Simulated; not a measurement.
# Calculations on CH4NOSi

## 1. Relaxation

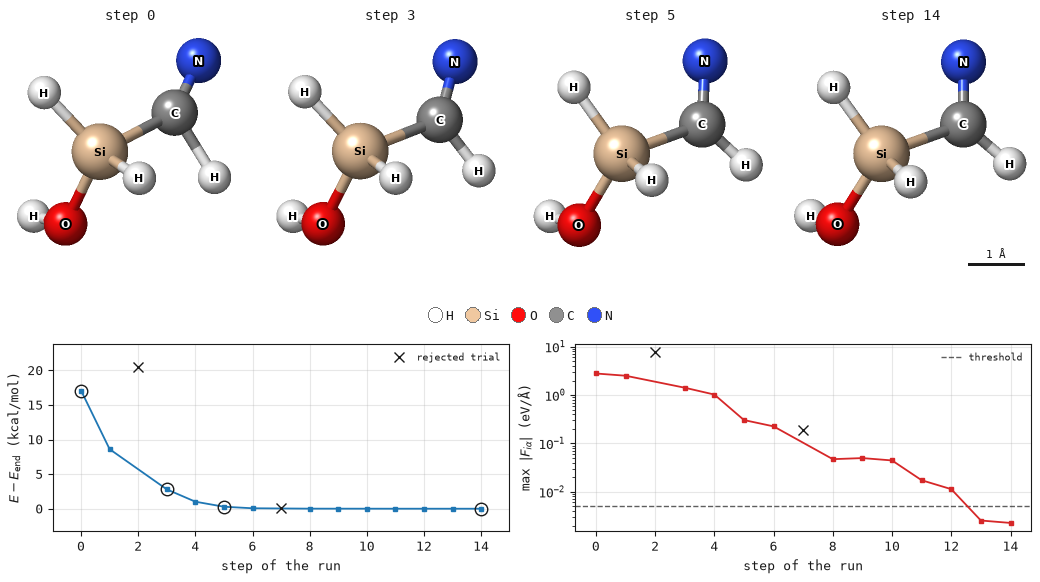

Frames of a relaxation of CH4NOSi (multiplicity 2) (started from a transition state, displaced along its imaginary mode), marked on the history of the run. The picture is a ball-and-stick view, seen from a free direction.

The calculation used an electronic-structure code, UKS PBE0-D4/def2-TZVP.

The input:
```yaml
crystal:
  periodic: [false, false, false]
  atoms:
    - {symbol: H, position_ang: [-0.709958, -0.964225, -1.369473]}
    - {symbol: Si, position_ang: [0.551085, 0.443332, 0.110008]}
    - {symbol: O, position_ang: [1.104222, -0.927446, 0.801169]}
    - {symbol: C, position_ang: [-1.169765, 0.042305, -0.566427]}
    - {symbol: N, position_ang: [-2.328930, 0.304633, -0.596156]}
    - {symbol: H, position_ang: [0.450466, 1.593495, 1.047615]}
    - {symbol: H, position_ang: [1.383015, 0.723441, -1.075467]}
    - {symbol: H, position_ang: [0.719866, -1.215534, 1.648730]}
basis:
  gaussian: {orbitals: def2-TZVP}
magnetization: {spin_polarized: true, initial_magnetization: 1}
hamiltonian: {xc: pbe0, dispersion: d4}
relax: {f_tol: 0.005, max_steps: 200}
```

Command:
```bash
dft run in.yaml --threads 4 --pin off --events-out ev --progress --plain --max-ram 9574MiB
```

Question: What happens along the run?

Answer: The atom that moves furthest after the best rigid fit is H1 (0.39 Å). Largest moves by element: H 0.39 Å, N 0.29 Å, C 0.26 Å, O 0.16 Å, Si 0.05 Å. Among the contacts that change: H1–C4 1.367 → 1.106 Å, C4–N5 1.189 → 1.235 Å, O3–H8 0.974 → 0.958 Å, Si2–C4 1.892 → 1.906 Å. Among the angles between lasting bonds that change: Si2–C4–N5 148.1° → 119.7°, H1–C4–Si2 93.4° → 119.5°, O3–Si2–C4 106.4° → 110.4°. The energy falls by 17.1 kcal/mol in 12 accepted moves (14 points after the start). Largest force component: 2.8 eV/Å at the start, 0.0023 eV/Å at the end. The line search rejected the trial steps at points 2, 7 of the run, counted from 0. From step 0 to 3: H1 moves most (0.19 Å), energy −14.3 kcal/mol. From step 3 to 5: H6 moves most (0.23 Å), energy −2.51 kcal/mol. From step 5 to 14: H and N atoms move most (0.07 Å), energy −0.29 kcal/mol.

| step | E − E(0), kcal/mol | largest force component, eV/Å | note |
| --- | --- | --- | --- |
| 0 | 0.00 | 2.7928 |  |
| 1 | -8.48 | 2.5131 |  |
| 2 | 3.46 | 7.6566 | rejected |
| 3 | -14.29 | 1.4185 |  |
| 4 | -16.07 | 1.0242 |  |
| 5 | -16.80 | 0.3042 |  |
| 6 | -17.02 | 0.2252 |  |
| 7 | -17.01 | 0.1891 | rejected |
| 8 | -17.08 | 0.0472 |  |
| 9 | -17.08 | 0.0497 |  |
| 10 | -17.08 | 0.0444 |  |
| 11 | -17.08 | 0.0173 |  |
| 12 | -17.08 | 0.0113 |  |
| 13 | -17.08 | 0.0025 |  |
| 14 | -17.08 | 0.0023 |  |

## 2. Relaxation

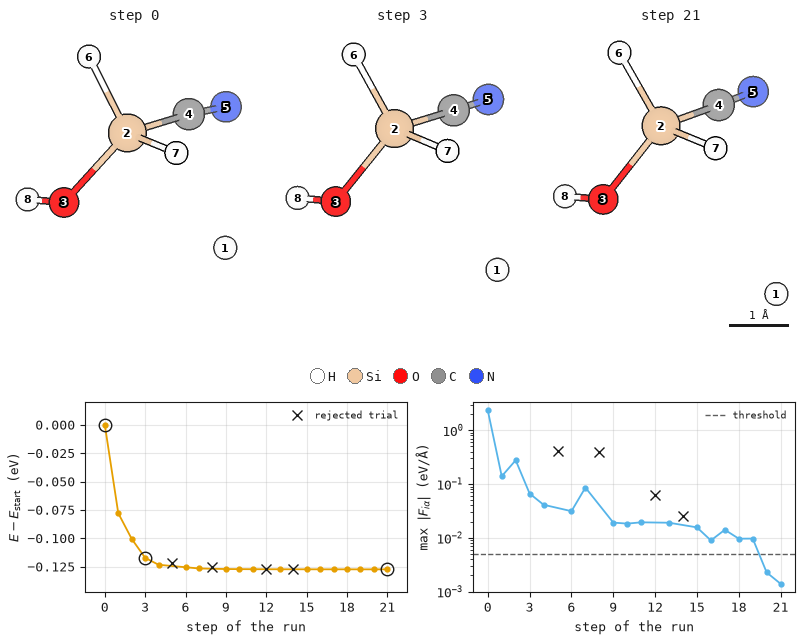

Frames of a relaxation of CH4NOSi (multiplicity 2) (started from a transition state, displaced along its imaginary mode), marked on the history of the run. A ball-and-stick model, seen at a tilt.

All numbers below come from an electronic-structure code, UKS PBE0-D4/def2-TZVP. Settings: force threshold 0.005 eV/Å; at most 200 steps.

**What happens along the run?**

The energy falls by 0.127 eV in 17 accepted moves (21 points after the start). Largest force component: 2.3 eV/Å at the start, 0.0014 eV/Å at the end. The line search rejected the trial steps at points 5, 8, 12, 14 of the run, counted from 0. H1 moves most after the best rigid fit: 0.86 Å. By element the largest moves are H 0.86 Å, N 0.30 Å, C 0.19 Å, Si 0.13 Å, O 0.11 Å. Near-neighbour distances that change, for instance: C4–N5 1.175 → 1.152 Å, O3–H8 0.944 → 0.958 Å, Si2–C4 1.863 → 1.857 Å. Bond angles that change, for instance: C4–Si2–H6 100.9° → 105.3°, O3–Si2–C4 114.4° → 110.2°, Si2–C4–N5 175.7° → 178.7°. From step 0 to 3: H1 moves most (0.42 Å), energy −0.117 eV. From step 3 to 21: H1 moves most (0.46 Å), energy −0.010 eV.

Limits of the set-up: the start holds two separate molecules, 2.4 Å apart at their closest, whose relative position is a soft coordinate.

## 3. Reaction

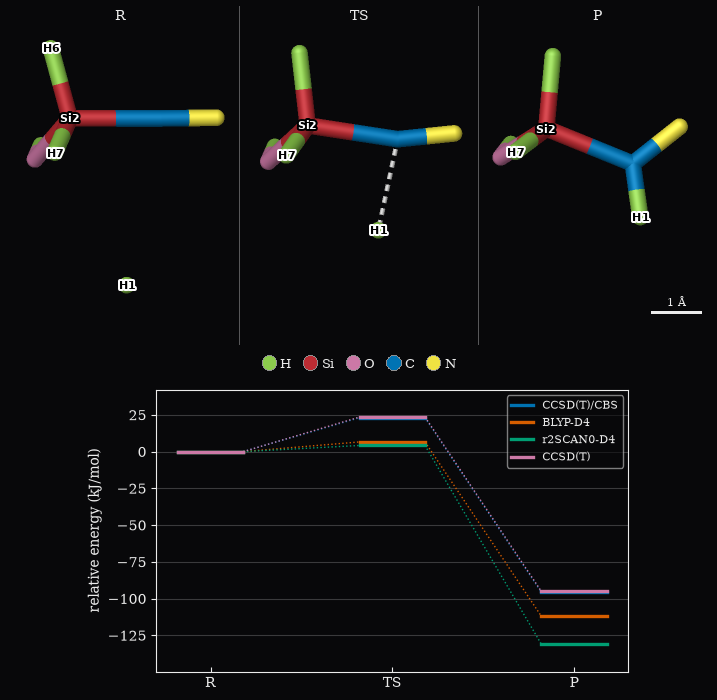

A reaction step of CH4NOSi (multiplicity 2), with its energy diagram. The picture is a stick view, seen from a free direction. Dashed sticks mark bonds that form or break.

Stationary points at PBE0-D4/def2-TZVP, single-point energies with CCSD(T)/CBS, BLYP-D4, r2SCAN0-D4, CCSD(T) (def2-TZVPP where no basis is named). The energies are electronic, without zero-point or thermal terms, and both ends are the minima reached downhill from the saddle, with any fragments still in contact. CCSD(T)/CBS stands for a frozen-core estimate: MP2 correlation extrapolated from def2-TZVPP and def2-QZVPP, CCSD(T) minus MP2 from the smaller set.

> Describe the step and its energetics.

Counted by bonded pieces, R holds CH₃NOSi + H and P holds CH₄NOSi. From R over the saddle to P, a bond forms: C–H (3.48 → 1.90 → 1.11 Å). The saddle has one imaginary mode, 710i cm⁻¹. With CCSD(T)/CBS the barrier is 23.1 kJ/mol from R and 118.8 kJ/mol from P, and P lies 95.7 kJ/mol below R. By Pauling bond orders of the changing bonds the saddle lies closer to R, the higher end, as Hammond's postulate suggests.

```tsv
level	barrier from R (kJ/mol)	barrier from P (kJ/mol)	P less R (kJ/mol)
CCSD(T)/CBS	23.1	118.8	−95.7
BLYP-D4	6.6	118.6	−112.0
r2SCAN0-D4	4.2	135.2	−131.1
CCSD(T)	23.6	118.6	−95.1
```

Against CCSD(T)/CBS, CCSD(T) comes closest on the barrier from R (+0.5 kJ/mol) and r2SCAN0-D4 misses most (−18.9 kJ/mol).

Limits of the set-up: the start holds two separate molecules, 3.3 Å apart at their closest, whose relative position is a soft coordinate.

Wall-clock times with 8 atoms in the input, where recorded: BLYP-D4/def2-TZVPP (3 runs), 1.9 to 2.1 s each; r2SCAN0-D4/def2-TZVPP (3 runs), 5 to 6 s each; PBE0-D4/def2-TZVP (2 runs), 40 to 54 s each; PBE0-D4/def2-TZVP vibrational analysis (3 runs), 66 to 69 s each; CCSD(T)/def2-TZVPP (3 runs), 2.1 to 2.3 min each. They ran on 4 threads of Arm Neoverse V1. The times give a sense of scale, and aren't a controlled comparison. The hosts were shared with other jobs. The program was a development build.
